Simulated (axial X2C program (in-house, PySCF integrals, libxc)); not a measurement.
## Run report: RaO⁺, relativistic diatomic calculation

- system: RaO⁺, single determinant with Ω = 1/2. The distance is the PBE0 minimum at charge 1.
- method: expectation values, HF and Kohn-Sham, two-component X2C with atomic mean-field Coulomb and Gaunt terms, Ra dyall-cv3z, O dyall-av3z (cores contracted) (axial X2C program (in-house, PySCF integrals, libxc))

The input:
```
{"zs": [88, 8], "q": 1, "bas": ["dyall-cv3z", "dyall-av3z"], "r0": 2.3, "levels": ["PBE0", "HF", "PBE50", "PBE", "LDA"], "nst": 3}
```

The line is the task of a batch: nuclear charges, charge, bases, the levels to run, a first guess of the distance and further settings. This report covers the levels named above. The log is that of the reference distance, started from orbitals converged before.

Launched within a batch (the task file carries these settings):
```bash
python <driver script> task.json out
```

Output:
```
two-component X2C + atomic mean field  PBE0
basis functions 233  fitting functions 1221  grid points 5082
iter        total energy     max residual
   1     -25074.348341753     3.97e-05
   2     -25074.348341754     7.76e-06
converged
one-electron -34418.73998119  Coulomb 9651.91775069  exact exchange -112.31406809  xc functional -344.00645203  nuclear repulsion 174.81968864  atomic mean-field constant -26.02527977
```

Expectation values by level of theory:

```
                                             quantity    PBE0     HF  PBE50     PBE     LDA
effective field for an electron dipole moment (GV/cm)    38.8   37.0   39.1    38.0    37.6
           field gradient at the first nucleus (a.u.)  −0.909  −2.19  −1.29  −0.346  −0.259
          field gradient at the second nucleus (a.u.)    2.70   2.60   2.69    2.69    2.67
                           A∥/gI, first nucleus (MHz)    2680   2340   2610    2760    2870
                          A∥/gI, second nucleus (MHz)     411    529    433     395     373
```

Each column comes from one determinant, in a basis with contracted cores. The levels disagree widely: the field gradient at the first nucleus runs from −2.19 to −0.259 a.u. They may not all have settled in the same state, and these values aren't reliable properties of the molecule.

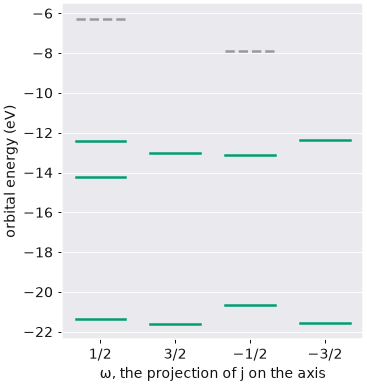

*Orbital energies (PBE0) near the frontier at 2.13 Å, filled (solid) and empty (dashed).*

The highest filled spinor (−3/2; 84 % O p, 9 % Ra d) lies at −12.36 eV, the lowest empty one (−1/2; 69 % O p, 16 % Ra d) at −7.90 eV.

Summary:

- outcome: converged; the levels of theory disagree widely
- hardware: 1 thread of Arm Neoverse V2, 24 GiB of memory available, shared host
- wall time: 4.6 s
- peak memory: 0.46 GiB
